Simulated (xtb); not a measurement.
# SiHBr3: geometry relaxation (part 1 of 2)

System: SiHBr3, SMILES Br[SiH](Br)Br.
Method: GFN2-xTB (xtb 6.7.1 later snapshot).

The geometry comes from this level: GFN2-xTB.

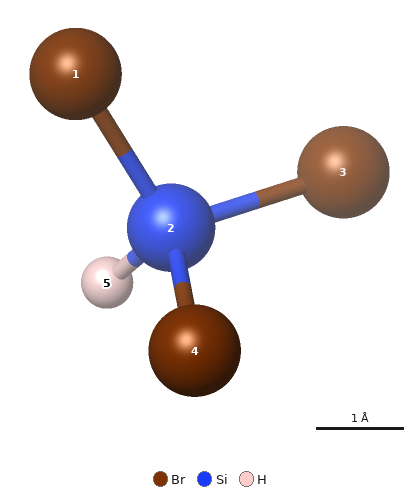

The starting structure (ball-and-stick view, seen at a tilt; atoms are numbered from 1 in the order of the input). Bond lengths as drawn: Br–Si 2.21 Å and H–Si 1.44 Å.

The input (struc.xyz)
```
5

Br     1.159890    -1.205490     1.360970
Si    -0.116320     0.071490     0.091310
Br     1.137290     1.615290    -0.864830
Br    -1.040210    -1.174900    -1.478090
H     -1.140640     0.693610     0.890640
```

Machine: 1 thread of Arm Neoverse V2, 24 GiB of memory available, shared host.

Launched with:
```bash
xtb struc.xyz -o vtight --gfn 2 | tee xtb.out
```

What the program printed
```
* xtb version 6.7.1
   ID    Z sym.   atoms
    1   35 Br     1, 3, 4
    2   14 Si     2
    3    1 H      5

           -------------------------------------------------
          |                Calculation Setup                |
           -------------------------------------------------

          program call               : xtb struc.xyz -o vtight --gfn 2
          coordinate file            : struc.xyz
          omp threads                :                     1

           -------------------------------------------------
          |                 G F N 2 - x T B                 |
           -------------------------------------------------

      * Hamiltonian:
        H0-scaling (s, p, d)           1.850000    2.230000    2.230000
        zeta-weighting                 0.500000
      * Dispersion:
        s8                             2.700000
        a1                             0.520000
        a2                             5.000000
        s9                             5.000000
      * Repulsion:
        kExp                           1.500000    1.000000
        rExp                           1.000000
      * Coulomb:
        alpha                          2.000000
        third order                    shell-resolved
        anisotropic                    true
        a3                             3.000000
        a5                             4.000000
        cn-shift                       1.200000
        cn-exp                         4.000000
        max-rad                        5.000000

          ...................................................
          :                      SETUP                      :
          :.................................................:
          :  # basis functions                  41          :
          :  # atomic orbitals                  37          :
          :  # shells                           13          :
          :  # electrons                        26          :
          :  max. iterations                   250          :
          :  Hamiltonian                  GFN2-xTB          :
          :  restarted?                      false          :
          :  GBSA solvation                  false          :
          :  PC potential                    false          :
          :  electronic temp.          300.0000000     K    :
          :  accuracy                    1.0000000          :
          :  -> integral cutoff          0.2500000E+02      :
          :  -> integral neglect         0.1000000E-07      :
          :  -> SCF convergence          0.1000000E-05 Eh   :
          :  -> wf. convergence          0.1000000E-03 e    :
          :  Broyden damping             0.4000000          :
          :  net charge                          0          :
          :  unpaired electrons                  0          :
          ...................................................

 iter      E             dE          RMSdq      gap      omega  full diag
   1    -14.4283232 -0.144283E+02  0.987E+00    7.38       0.0  T
   2    -14.4805620 -0.522388E-01  0.665E+00    4.55       1.0  T
   3    -14.6123247 -0.131763E+00  0.413E+00    6.41       1.0  T
   4    -14.6339844 -0.216598E-01  0.242E+00    5.32       1.0  T
   5    -14.6503037 -0.163193E-01  0.116E+00    5.66       1.0  T
   6    -14.6449751  0.532864E-02  0.121E+00    6.04       1.0  T
   7    -14.6507361 -0.576106E-02  0.508E-01    5.86       1.0  T
   8    -14.6514082 -0.672109E-03  0.105E-01    5.80       1.0  T
   9    -14.6514223 -0.140799E-04  0.637E-02    5.78       1.0  T
  10    -14.6514313 -0.897927E-05  0.127E-02    5.79       3.5  T
  11    -14.6514299  0.137939E-05  0.216E-02    5.79       2.1  T
  12    -14.6514316 -0.166011E-05  0.443E-03    5.79      10.1  T
  13    -14.6514315  0.102392E-06  0.612E-03    5.79       7.3  T
  14    -14.6514316 -0.118712E-06  0.377E-04    5.79     118.6  T
  15    -14.6514316 -0.706331E-09  0.143E-04    5.79     312.9  T

   *** convergence criteria satisfied after 15 iterations ***

         #    Occupation            Energy/Eh            Energy/eV
      -------------------------------------------------------------
         1        2.0000           -0.9029513             -24.5706
       ...           ...                  ...                  ...
         7        2.0000           -0.5011806             -13.6378
         8        2.0000           -0.4633891             -12.6095
         9        2.0000           -0.4633817             -12.6093
        10        2.0000           -0.4593405             -12.4993
        11        2.0000           -0.4567117             -12.4278
        12        2.0000           -0.4566743             -12.4267
        13        2.0000           -0.4531516             -12.3309 (HOMO)
        14                         -0.2404137              -6.5420 (LUMO)
        15                         -0.2403243              -6.5396
        16                         -0.2283894              -6.2148
        17                         -0.1723005              -4.6885
        18                         -0.0861695              -2.3448
       ...                                ...                  ...
        37                          1.1454746              31.1699
      -------------------------------------------------------------
                  HL-Gap            0.2127378 Eh            5.7889 eV
             Fermi-level           -0.3467826 Eh           -9.4364 eV

 SCC (total)                   0 d,  0 h,  0 min,  0.006 sec
 SCC setup                      ...        0 min,  0.000 sec (  0.939%)
 Dispersion                     ...        0 min,  0.000 sec (  0.309%)
 classical contributions        ...        0 min,  0.000 sec (  0.071%)
 integral evaluation            ...        0 min,  0.001 sec ( 13.659%)
 iterations                     ...        0 min,  0.004 sec ( 63.327%)
 molecular gradient             ...        0 min,  0.001 sec ( 20.679%)
 printout                       ...        0 min,  0.000 sec (  0.835%)

         :::::::::::::::::::::::::::::::::::::::::::::::::::::
         ::                     SUMMARY                     ::
         :::::::::::::::::::::::::::::::::::::::::::::::::::::
         :: total energy             -14.615870124075 Eh    ::
         :: gradient norm              0.000191481066 Eh/a0 ::
         :: HOMO-LUMO gap              5.788891548954 eV    ::
         ::.................................................::
         :: SCC energy               -14.651429946341 Eh    ::
         :: -> isotropic ES            0.029024521071 Eh    ::
         :: -> anisotropic ES          0.006509850116 Eh    ::
         :: -> anisotropic XC         -0.015605976156 Eh    ::
         :: -> dispersion             -0.005684381454 Eh    ::
         :: repulsion energy           0.035559822266 Eh    ::
         :: add. restraining           0.000000000000 Eh    ::
         :: total charge              -0.000000000000 e     ::
         :::::::::::::::::::::::::::::::::::::::::::::::::::::

      -----------------------------------------------------------
     |                   =====================                   |
     |                        A N C O P T                        |
     |                   =====================                   |
     |               Approximate Normal Coordinate               |
     |                Rational Function Optimizer                |
      -----------------------------------------------------------

          ...................................................
          :                      SETUP                      :
          :.................................................:
          :   optimization level         verytight          :
          :   max. optcycles                   200          :
          :   ANC micro-cycles                  20          :
          :   degrees of freedom                 9          :
          :.................................................:
          :   RF solver                   davidson          :
          :   write xtbopt.log                true          :
          :   linear?                        false          :
          :   energy convergence         0.1000000E-06 Eh   :
          :   grad. convergence          0.2000000E-03 Eh/α :
          :   maximum RF displ.          1.0000000          :
          :   Hlow (freq-cutoff)         0.1000000E-01      :
          :   Hmax (freq-cutoff)         5.0000000          :
          :   S6 in model hess.         20.0000000          :
          ...................................................

generating ANC from exact Hessian ...
Using Lindh-Hessian (1995)
 Shifting diagonal of input Hessian by    9.8322636860769825E-003
 Lowest  eigenvalues of input Hessian
    0.000000    0.000000    0.000000    0.000000    0.000000    0.000000
    0.010000    0.010014    0.012410    0.017048    0.017063    0.099818
    0.195852    0.196156    0.565591
 Highest eigenvalues
    0.017048    0.017063    0.099818    0.195852    0.196156    0.565591

........................................................................
.............................. CYCLE    1 ..............................
........................................................................

 iter      E             dE          RMSdq      gap      omega  full diag
   1    -14.6514316 -0.146514E+02  0.341E-04    5.79       0.0  T
   2    -14.6514316  0.629434E-10  0.356E-04    5.79     125.6  T
   3    -14.6514316 -0.556303E-09  0.928E-05    5.79     481.9  T
     SCC iter.                  ...        0 min,  0.001 sec
     gradient                   ...        0 min,  0.001 sec
 * total energy  :   -14.6158701 Eh     change       -0.2823697E-10 Eh
   gradient norm :     0.0001912 Eh/α   predicted     0.0000000E+00 (-100.00%)
   displ. norm   :     0.0101359 α      lambda       -0.7369687E-06
   maximum displ.:     0.0061370 α      in ANC's #2, #4, #3, ...

   *** GEOMETRY OPTIMIZATION CONVERGED AFTER 1 ITERATIONS ***

------------------------------------------------------------------------
 total energy gain   :        -0.0000000 Eh       -0.0000 kcal/mol
 total RMSD          :         0.0000000 a0        0.0000 Å
 total power (kW/mol):        -0.0000001 (step)   -0.0000 (real)
------------------------------------------------------------------------

 ANCopt (total)                0 d,  0 h,  0 min,  0.003 sec
 optimizer setup                ...        0 min,  0.000 sec (  1.741%)
 model hessian                  ...        0 min,  0.000 sec (  1.938%)
 ANC generation                 ...        0 min,  0.000 sec (  1.176%)
 coordinate transformation      ...        0 min,  0.000 sec (  0.296%)
 single point calculation       ...        0 min,  0.003 sec ( 88.710%)
 optimization log               ...        0 min,  0.000 sec (  1.624%)
 hessian update                 ...        0 min,  0.000 sec (  0.032%)
 rational function              ...        0 min,  0.000 sec (  2.630%)

================
 final structure:
================
5
 xtb: 6.7.1
Br           1.15989000000000       -1.20549000000000        1.36097000000000
Si          -0.11632000000000        0.07149000000000        0.09131000000000
Br           1.13729000000000        1.61529000000000       -0.86483000000000
Br          -1.04021000000000       -1.17490000000000       -1.47809000000000
H           -1.14064000000000        0.69361000000000        0.89064000000000

 Bond Distances (Angstroems)
```

Run time: the xtb run behind this (5 atoms in its input) needed 0.03 s of wall time on one thread of Arm Neoverse V2. The machine was shared with other jobs.
